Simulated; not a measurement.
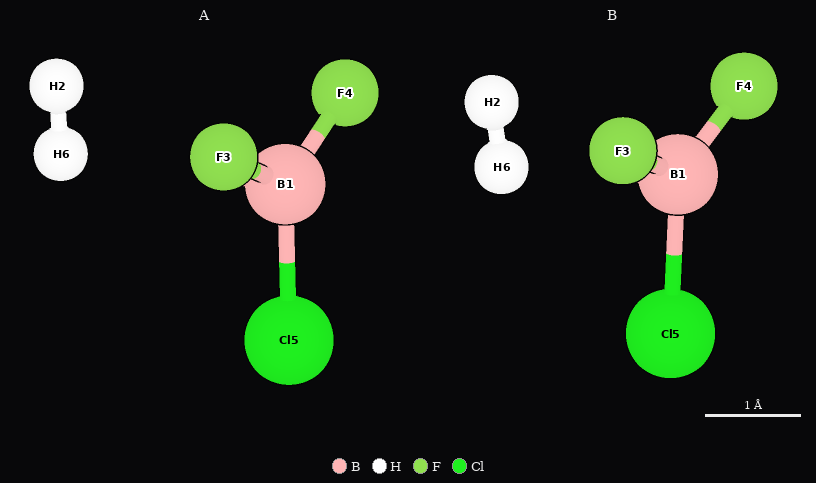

Two geometries of BH$_{2}$ClF$_{2}$, drawn at one scale. One is the start of a relaxation, the other its converged end. Style: ball-and-stick. Shown at a tilt.

Level of theory: RKS B3LYP-D4/def2-SVP. Set-up: no spin polarisation; force threshold 0.03 eV/Å; at most 50 steps.

Which one is relaxed?

Structure A is the relaxed one. The run was meant to prepare an end point of a later path (reaction) calculation, from a guessed geometry; whether the relaxed structure still is that end point isn't judged here. The energy falls by 3.86 kcal/mol in 6 accepted moves (9 points after the start). Largest force component: 1.8 eV/Å at the start, 0.024 eV/Å at the end. The line search rejected the trial steps at points 2, 3, 8 of the run, counted from 0. The largest move after the best rigid fit is that of H6, 0.42 Å. Largest moves by element: H 0.42 Å, Cl 0.34 Å, B 0.21 Å, F 0.13 Å. Some distances before and after: B1–Cl5 1.819 → 1.752 Å, H2–H6 0.718 → 0.760 Å, B1–F3 1.309 → 1.313 Å.

Limits of the set-up: the start holds two separate molecules, 2.3 Å apart at their closest, whose relative position is a soft coordinate.

Run time: the B3LYP-D4/def2-SVP relaxation behind this (6 atoms in its input) needed 13 s of wall time on one thread of Intel Xeon 6975P-C (Granite Rapids), with a peak memory of 0.15 GiB. Command: `dft run input.yaml --threads 1 --pin off --max-ram 2048MiB --backend cpu --events-out ev --progress --plain --runs-dir out`. The host was shared, so the time is rough. The program was a development build.
